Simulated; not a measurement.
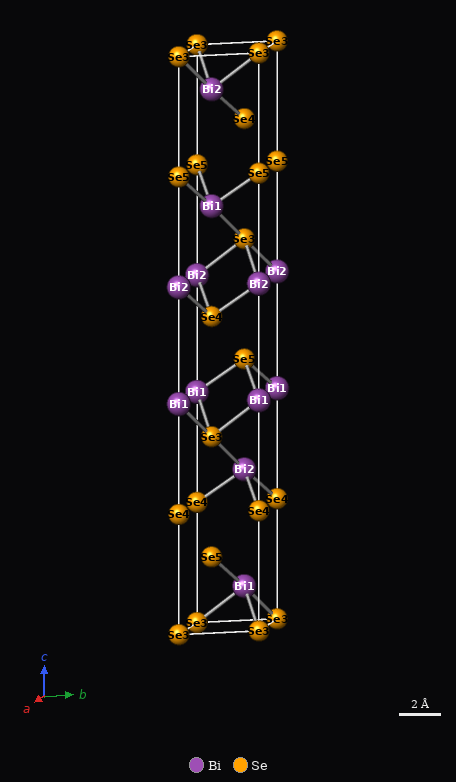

The input geometry (ball-and-stick view of the cell 3 times as large as that of the calculation, set on its symmetry axes, seen slightly off an axis; atoms are numbered from 1 in the order of the input).

**Bi2Se3: single-point calculation**

The run: single-point calculation of Bi2Se3 (5 atoms in the cell). Method and program: DFT PBE, scalar-relativistic, plane waves, PAW, no spin polarisation.

Figures and captions count atoms from 1; the log counts them from 0 in places.

### Output
```
basis.fft_grid_basis auto: the FFT boxes are laid along the combinations [[1, 0, -1], [0, 1, -1], [0, 0, 1]] of the cell's own vectors, 4.133, 4.133 and 9.885 Å long. The dense box has 30×30×72 points. Along the cell's own vectors, as sized, it would have 72×72×72, 5.76 times as many. Of the 12 symmetry operations that the crystal satisfies within crystal.symmetry.tolerance (time reversal apart; of a slab, those that keep its plane) the dense box along the cell's own vectors carries 12, and the one as laid loses 8 of those. basis.fft_grid_basis: typed keeps the cell's own vectors: state it where this run's energies or levels are differenced outside the engine with another run's, or held beside a run that keeps those vectors.
Engine: dft, x86_64-unknown-linux-gnu
Pseudopotentials: kind: paw
Pseudopotential: Bi, paw, valence charge 15, recommended cutoff 420 eV (normal), Bi.paw
Pseudopotential: Se, paw, valence charge 16, recommended cutoff 420 eV (normal), Se.paw
Functional definition: PBE
  parameter kappa = 0.804
  parameter beta = 0.06672455060314922
  exchange = pbe_x(kappa = kappa, mu = beta*pi^2/3)
  correlation = pbe_c(beta = beta)
Crystal: 5 atoms, lattice volume = 141.890 Å³
Basis set: ecut = 420 eV, 2757 PW (Γ), FFT grids on a1−a3, a2−a3, a3, exchange–correlation on 60×60×144 points (8 copies of the dense FFT grid, shifted against one another)
Bands: 47, of which v1, the nominal top of the filled ones, is band 39 counted from 1 (38 counted from 0)
Symmetry: 12 space group operations
Space group: R-3m (ITA 166), of the structure as read, at distance tolerance 5.2e-5 Å
k-points: 65 of 512
Non-local potential: Bi, projectors of the file, l = 0: 2, l = 1: 2, l = 2: 2, l = 3: 2
Non-local potential: Se, projectors of the file, l = 0: 2, l = 1: 2, l = 2: 3, l = 3: 1
PAW form: soft (Blöchl's): semilocal exchange-correlation on the pseudo side does not see the compensation charge
PAW one-centre angular grid: Bi, 590 points (default); XC on 64 Gauss nodes
PAW one-centre angular grid: Se, 590 points (default); XC on 64 Gauss nodes
Initial density: superposition of atomic densities (neutral atoms: chi_scale 0, normalization atom), corrected by the library's trained network
Initial wavefunctions: pseudopotential atomic-orbital guess
Functional: x = pbe(κ = 0.804, μ = 0.2195149727645171), c = pbe(β = 0.06672455060314922)
SCF iter   1: F=—  HF=-41202.096298 eV  |F-HF|=—  |Δ(HF+E_count)|=         —  Δρ=1.14e-3  dr2=5.55e-3  ethr=1.77e-3  ⟨swp⟩=8.3  Hψ=12258  notcnv=0  defer=9
preconditioner: auto → Resta (q_TF=auto, 2.469 Å⁻¹)  ε∞=4.2  [insulator: Δε(μ)=0.168 eV  Ē_g=9.211 eV  σ=0.050 eV  W_gap=0.98  n_scr=36 (ndim 8)  ℏωp=16.5 eV  f_vac=0.025  D(μ)=0.01/eV (n_scr^D=0)  ε∞_Penn≈4.2]
SCF iter   2: F=—  HF=-41202.094236 eV  |F-HF|=—  |Δ(HF+E_count)|=   2.06e-3  Δρ=6.33e-4  dr2=9.92e-4  ethr=7.12e-6  ⟨swp⟩=2.0  Hψ=5176  notcnv=0  defer=37
SCF iter   3: F=—  HF=-41202.094262 eV  |F-HF|=—  |Δ(HF+E_count)|=   2.62e-5  Δρ=3.44e-4  dr2=1.66e-4  ethr=1.27e-6  ⟨swp⟩=1.7  Hψ=3403  notcnv=0  defer=2
automatic band count: iteration 3 solves 46 bands in place of 47: the levels show a gap, and the empty bands left out lie too high to hold charge; the band table lists the bands solved (type scf.n_extra_bands for more)
SCF iter   4: F=—  HF=-41202.094418 eV  |F-HF|=—  |Δ(HF+E_count)|=   1.55e-4  Δρ=1.43e-4  dr2=5.25e-5  ethr=2.13e-7  ⟨swp⟩=2.2  Hψ=5179  notcnv=0  defer=2
SCF iter   5: F=—  HF=-41202.094442 eV  |F-HF|=—  |Δ(HF+E_count)|=   2.42e-5  Δρ=5.67e-5  dr2=4.84e-6  ethr=6.73e-8  ⟨swp⟩=2.1  Hψ=5321  notcnv=0  defer=2
SCF iter   6: F=—  HF=-41202.094444 eV  |F-HF|=—  |Δ(HF+E_count)|=   1.92e-6  Δρ=1.39e-5  dr2=2.97e-7  ethr=6.20e-9  ⟨swp⟩=2.0  Hψ=4537  notcnv=0  defer=2
SCF iter   7: F=-41202.094444 eV  HF=-41202.094444 eV  |F-HF|=7.97e-9  |Δ(HF+E_count)|=   1.82e-7  Δρ=7.96e-6  dr2=8.57e-8  ethr=1.28e-10  ⟨swp⟩=7.5  Hψ=13247  notcnv=0
SCF 1 converged in 7 iterations: F = -41202.094444 eV  dr2 = 8.57e-8
  greatest PAW one-centre occupation: 1.000 electrons in one spin orbital (limit 2), on the Se atom at site 4 (counted from 0), in its partial waves of l = 2
```

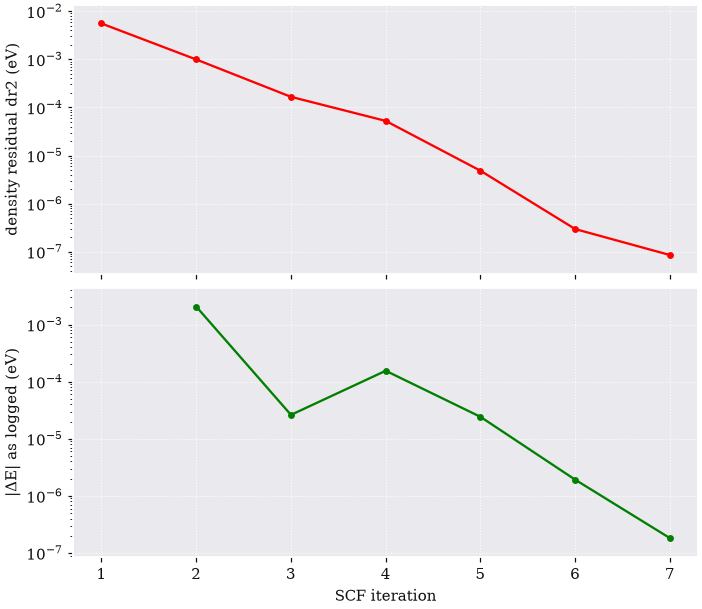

Convergence of the self-consistent field: density residual dr2 and size of the energy change against the SCF iteration. The residual falls at every step.

```
SCF converged after 7 iterations
Free energy (F): -41202.094444 eV
Harris-Foulkes:  -41202.094444 eV  (|F-HF|=7.97e-9)
Internal energy: -41202.094439 eV  (E = F + TS)
E sigma→0 (E₀):  -41202.094442 eV
Entropy (-TS):   -0.000005 eV (-0.001 meV/atom)
Fermi energy:    9.286370 eV
--- Per-component energies (eV) ---
  E_band       = -1339.402692
  E_kinetic    = 955.425275
  E_local      = -10259.980850  (includes V_loc(G=0)·N_el)
  E_nonlocal   = -663.089602
  E_hartree    = 4563.604300
  E_xc         = -615.821936
  E_vxc        = -583.353198  (∫ρ·V_xc dr)
  E_paw        = -27059.602471  (= ΣΔE_a)
  E_vpaw       = 84.385435  (= ΣTr[D̂ρ^β])
  E_aug_tail   = -0.002654  (compensation charges beyond the density's cutoff)
  E_ewald      = -8122.626500
  E_smearing   = -0.000005  (= −TS)
  E_closure    = -0.000000  (closes the sum)
  Σ components = -41202.094444   (vs F -41202.094444, Δ=0.00e0)
--- Forces (eV/Å), atoms counted from 1 ---
  atom   1  Bi     0.00000000     0.00000000     0.95811802
  atom   2  Bi    -0.00000000    -0.00000000    -0.95811802
  atom   3  Se    -0.00000000     0.00000000     0.00000000
  atom   4  Se     0.00000000     0.00000000     0.82861582
  atom   5  Se    -0.00000000    -0.00000000    -0.82861582
  max |Σ_I F_I| component: 2.22e-16 eV/Å
--- Stress (GPa, compression-positive) ---
        1.116860       0.000000      -0.000000
        0.000000       1.116860      -0.000000
       -0.000000      -0.000000      -0.268827
  P = ⅓ Tr σ = 0.6550 GPa (6.550 kbar)
--- Band table (eV; the first three rows and the last of 65) ---
  k-point 0: bands = ["-38.4136", "-38.4074", "-38.4074", "-38.3826", "-38.3826", "-38.2649", "-38.2645", "-38.2591", "-38.2591", "-38.2577", "-38.2577", "-38.2375", "-38.2375", "-38.2375", "-38.2375", "-14.0595", "-14.0595", "-14.0578", "-14.0578", "-14.0465", "-14.0436", "-14.0354", "-14.0354", "-14.0325", "-14.0325", "-5.3054", "-4.2021", "-3.8996", "-0.6766", "0.1080", "6.8171", "6.8179", "7.1293", "7.1293", "7.5146", "7.5146", "8.1217", "8.1217", "9.1973", "9.3754", "10.3726", "10.3726", "11.4742", "11.8454", "11.8454", "14.8563"]
  k-point 1: bands = ["-38.4136", "-38.4074", "-38.4074", "-38.3826", "-38.3826", "-38.2649", "-38.2645", "-38.2592", "-38.2591", "-38.2578", "-38.2577", "-38.2376", "-38.2376", "-38.2375", "-38.2374", "-14.0608", "-14.0587", "-14.0556", "-14.0540", "-14.0444", "-14.0418", "-14.0378", "-14.0363", "-14.0347", "-14.0326", "-5.1669", "-4.1029", "-3.7975", "-0.7442", "-0.0225", "6.0508", "6.2232", "6.7590", "6.7967", "7.6563", "7.7546", "7.7981", "8.1805", "8.2767", "10.3824", "10.8521", "10.9668", "11.3250", "11.7417", "11.9371", "14.4238"]
  k-point 2: bands = ["-38.4136", "-38.4074", "-38.4074", "-38.3826", "-38.3825", "-38.2648", "-38.2645", "-38.2592", "-38.2590", "-38.2579", "-38.2577", "-38.2376", "-38.2376", "-38.2374", "-38.2373", "-14.0653", "-14.0619", "-14.0464", "-14.0456", "-14.0447", "-14.0412", "-14.0381", "-14.0369", "-14.0345", "-14.0329", "-4.7676", "-3.8490", "-3.5167", "-1.0127", "-0.3884", "5.0267", "5.5786", "5.7737", "6.2724", "7.0209", "7.1253", "7.9499", "8.0148", "8.5331", "10.2609", "10.9878", "11.0410", "11.9128", "12.1239", "13.0209", "13.4728"]
  k-point 64: bands = ["-38.4136", "-38.4074", "-38.4074", "-38.3826", "-38.3826", "-38.2649", "-38.2645", "-38.2591", "-38.2591", "-38.2577", "-38.2577", "-38.2375", "-38.2375", "-38.2375", "-38.2375", "-14.0595", "-14.0595", "-14.0578", "-14.0578", "-14.0463", "-14.0438", "-14.0354", "-14.0354", "-14.0325", "-14.0325", "-5.1876", "-4.6801", "-3.3628", "-1.2216", "0.5371", "6.1732", "7.1004", "7.1004", "7.7029", "7.7029", "7.7074", "7.8963", "7.8963", "8.3731", "10.1893", "10.7256", "10.7256", "11.1538", "11.4689", "11.4689", "14.6185"]
```

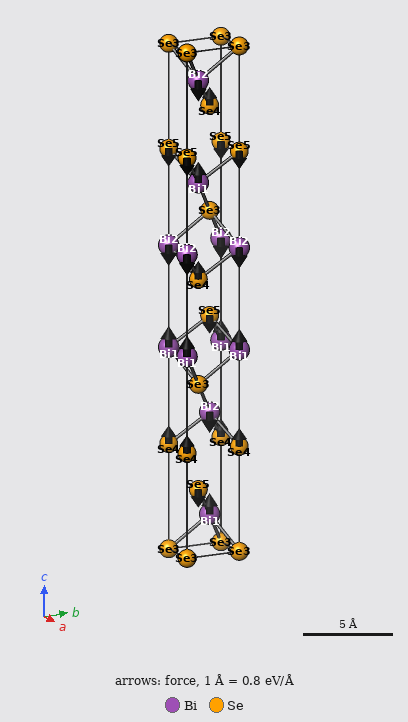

Forces on the atoms as black arrows (ball-and-stick view of the cell 3 times as large as that of the calculation, set on its symmetry axes, seen slightly off an axis; atoms are numbered from 1 in the order of the input). The largest act on Bi1, Bi2 (0.96 eV/Å); Se4, Se5 (0.83 eV/Å). The geometry is not a stationary point of this energy.

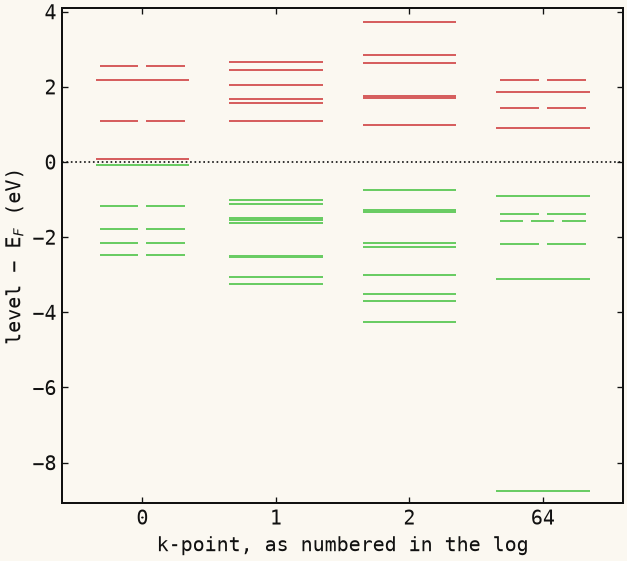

Kohn–Sham levels near the Fermi level (dotted) at the few k-points that the log prints; levels within 0.02 eV of each other stand side by side. Among these points the highest filled and lowest empty levels are 0.18 eV apart, which is the gap on the mesh.

The run was set up as follows.

### The input
```yaml
crystal:
  lattice:
    - [2.0664066107, 1.193040413, 9.5924512478]
    - [-2.0664066107, 1.193040413, 9.5924512478]
    - [0.0, -2.3860808258, 9.5924512478]
  atoms:
    - { symbol: Bi, position: [0.399, 0.399, 0.399] }
    - { symbol: Bi, position: [0.601, 0.601, 0.601] }
    - { symbol: Se, position: [0.0, 0.0, 0.0] }
    - { symbol: Se, position: [0.208, 0.208, 0.208] }
    - { symbol: Se, position: [0.792, 0.792, 0.792] }
basis:
  ecutwfc: 420
  ecutrho_ratio: 4
kpoints:
  mp_grid: { grid: [8, 8, 8] }
hamiltonian:
  xc: pbe
scf:
  occupations: { method: gaussian, width: 0.05 }
output:
  forces: true
  stress: true
  eigenvalues: true
```

Launched with:
```bash
dft run input.yaml --threads 8 --pin off --max-ram 15360MiB --backend cpu --events-out ev --progress --plain --runs-dir out
```

### Results in brief

- outcome: converged
- space group (tolerance 0.01 Å): R-3m (166)
- electrons treated: 78
- free energy: −41202.0944 eV
- Fermi energy: 9.286 eV
- gap on the k-point mesh: 0.18 eV
- pressure: 0.65 GPa
- largest force (length of the vector): 0.958 eV/Å
- hardware: 8 threads of AMD EPYC (Zen 5), 32 GiB of memory available, shared host
- wall time: 1 s (CPU time 7.1 s)
- peak memory: 0.82 GiB

### Notes

Spin–orbit coupling is left out, which matters for Bi.
